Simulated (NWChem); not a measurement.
# B97-2/DGauss-TZVP (esp resp) run of CH3Cl (chloromethane)

Aim: the energy change on altering one bond length of CH3Cl (chloromethane) at B97-2/DGauss-TZVP (esp resp), from 2 runs. 

The results are computed with NWChem 7.3.0.

## (1) The system as given

CH3Cl: 5 atoms, total charge 0, spin state singlet. SMILES: `CCl`. The shape is that of a PBE0-D4/def2-TZVP optimisation.

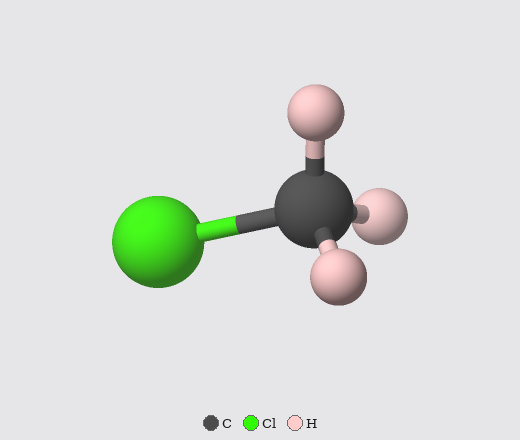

The structure, seen from a chosen angle (carbon dark grey, chlorine green, hydrogen pink).

## (2) A single-point energy at B97-2/DGauss-TZVP (esp resp)

m1.nw

```
start m1
title "CH3Cl B97-2"
memory 2200 mb

geometry units angstroms noautoz
  C    -0.120900    0.010000    0.051300
  Cl    1.469400   -0.290800   -0.672500
  H    -0.284800   -0.715400    0.844700
  H    -0.880000   -0.097100   -0.720100
  H    -0.133800    1.019700    0.455100
end

basis spherical
  * library "tzvp (dft orbital)"
end

dft
  xc becke97-2
  grid fine
  mulliken
end

esp
  restrain
  recalculate
end

task dft
task esp
```

Run with:

```bash
nwchem m1.nw > m1.out
```

Standard output:

```text
Northwest Computational Chemistry Package (NWChem) 7.3.0
             --------------------------------------------------------

           Job information
           ---------------

    nwchem branch   = 7.3.0
    use scalapack   = T
    input           = m1.nw
    prefix          = m1.
    data base       = ./m1.db
    status          = startup
    nproc           =        1

           Memory information
           ------------------

    heap     =     72089596 doubles =      550.0 Mbytes
    stack    =     72089601 doubles =      550.0 Mbytes
    global   =    144179200 doubles =     1100.0 Mbytes (distinct from heap & stack)
    total    =    288358397 doubles =     2200.0 Mbytes
    verify   = yes
    hardfail = no

           Directory information
           ---------------------

  0 permanent = .
  0 scratch   = .

[... 144 lines left out ...]
          Convergence on energy requested:  1.00D-06
[... 1 line left out ...]
          Convergence on gradient requested:  5.00D-04
[... 22 lines left out ...]
          Convergence Information
[... 2 lines left out ...]
          total energy or number of iterations.
[... 27 lines left out ...]
 1-e energy   =    -788.910557
[... 42 lines left out ...]
   convergence    iter        energy       DeltaE   RMS-Dens  Diis-err    time
[... 9 lines left out ...]
      One electron energy =     -790.970792617384
[... 1 line left out ...]
    Exchange-Corr. energy =      -34.798810904140
[... 15 lines left out ...]
                       DFT Final Molecular Orbital Analysis
[... 644 lines left out ...]
    1 C     0.000000    0.000000   -0.111912    0.052856    0.050546    0.050053
    2 Cl   -0.000000    0.000000    0.065385   -0.220277   -0.219719   -0.219719
    3 H    -0.013944    0.102092   -0.146691    0.055327    0.055914    0.056556
    4 H    -0.081442   -0.063122   -0.146691    0.058719    0.059296    0.056556
    5 H     0.095386   -0.038970   -0.146691    0.053375    0.053963    0.056556
                                            ------------------------------------
                                                0.000000   -0.000000   -0.000000

 Dipole moment                                  0.848106    0.847388    0.847663

 Quadrupole moment Qxx                          0.303693    0.302022    0.304948
                   Qyy                          0.309916    0.308273    0.304948
                   Qzz                         -0.613610   -0.610295   -0.609896

 RMS deviation kJ/mol                           0.360586    0.360589    0.360864

 RRMS %                                        34.825018   34.825262   34.851795

 Task  times  cpu:        0.2s     wall:        0.2s
 Total times  cpu:        1.6s     wall:        1.6s
```

It took 2.1 s on 1 thread of Intel Xeon 6975P-C (Granite Rapids), shared host; peak memory 0.11 GiB.

## (3) The distorted shape, same level

job.nw

```
start job
memory 2200 mb

geometry
  zmatrix
    C
    Cl 1 r2
    H 1 r3 2 a3
    H 1 r4 3 a4 2 d4
    H 1 r5 4 a5 3 d5
  variables
    r2 1.77297
    r3 1.359315
    a3 108.65498
    r4 1.087548
    a4 110.28018
    d4 118.98597
    r5 1.087527
    a5 110.27437
    d5 -122.03633
  end
end

basis spherical
  * library "tzvp (dft orbital)"
end

dft
  xc becke97-2
  grid fine
  mulliken
  print low
end

esp
  restrain
  recalculate
end

task dft energy
task esp
```

Run with:

```bash
nwchem job.nw > job.out
```

Standard output:

```text
Northwest Computational Chemistry Package (NWChem) 7.3.0
             --------------------------------------------------------

           Job information
           ---------------

    nwchem branch   = 7.3.0
    use scalapack   = T
    input           = job.nw
    prefix          = job.
    data base       = ./job.db
    status          = startup
    nproc           =        1

           Memory information
           ------------------

    heap     =     72089596 doubles =      550.0 Mbytes
    stack    =     72089601 doubles =      550.0 Mbytes
    global   =    144179200 doubles =     1100.0 Mbytes (distinct from heap & stack)
    total    =    288358397 doubles =     2200.0 Mbytes
    verify   = yes
    hardfail = no

           Directory information
           ---------------------

  0 permanent = .
  0 scratch   = .

[... 30 lines left out ...]
            Nuclear Dipole moment (a.u.)
[... 109 lines left out ...]
   convergence    iter        energy       DeltaE   RMS-Dens  Diis-err    time
[... 8 lines left out ...]
         Total DFT energy =     -500.102017757655
      One electron energy =     -789.077651408006
           Coulomb energy =      273.098946691596
    Exchange-Corr. energy =      -34.714445950625
 Nuclear repulsion energy =       50.591132909380
[... 80 lines left out ...]
    1 C    -0.002689    0.111550    0.000000   -0.086984   -0.077340   -0.078746
    2 Cl    0.000011   -0.065727    0.000000   -0.179305   -0.180796   -0.180796
    3 H     0.125424    0.156986    0.000000    0.057356    0.055064    0.055064
    4 H    -0.054740    0.145537    0.089235    0.101377    0.098445    0.102239
    5 H    -0.054740    0.145537   -0.089235    0.107554    0.104627    0.102239
                                            ------------------------------------
                                                0.000000   -0.000000   -0.000000

 Dipole moment                                  0.787841    0.787096    0.788060

 Quadrupole moment Qxx                          1.040963    1.041527    1.037557
                   Qyy                         -2.302055   -2.310427   -2.311342
                   Qzz                          1.261092    1.268901    1.273785

 RMS deviation kJ/mol                           0.352980    0.353014    0.353344

 RRMS %                                        37.666680   37.670307   37.705508

 Task  times  cpu:        0.2s     wall:        0.2s
 Total times  cpu:        1.9s     wall:        1.9s
```

Run time: 2.4 s. Hardware: 1 thread of Intel Xeon 6975P-C (Granite Rapids), shared host; peak memory 0.11 GiB.

## (4) What came out

Level: B97-2/DGauss-TZVP (esp resp).

| quantity | value |
| --- | --- |
| first shape: total energy | -500.13113 Eh |
| first shape: dipole moment | 2.04 D |
| first shape: HOMO energy | -8.18 eV |
| first shape: LUMO energy | 0.84 eV |
| first shape: HOMO–LUMO gap | 9.02 eV |
| distorted shape: total energy | -500.10202 Eh |
| energy change with the C1–H3 bond stretched from 1.088 to 1.359 Å | 0.792 eV |

With the C1–H3 bond stretched from 1.088 to 1.359 Å the energy rises by 0.79 eV (18.3 kcal/mol). The first shape isn't relaxed at this level, so the change isn't measured from a minimum. Mulliken charges (distorted shape) run from -0.42 on C1 to +0.17 on H4; they depend strongly on the basis.
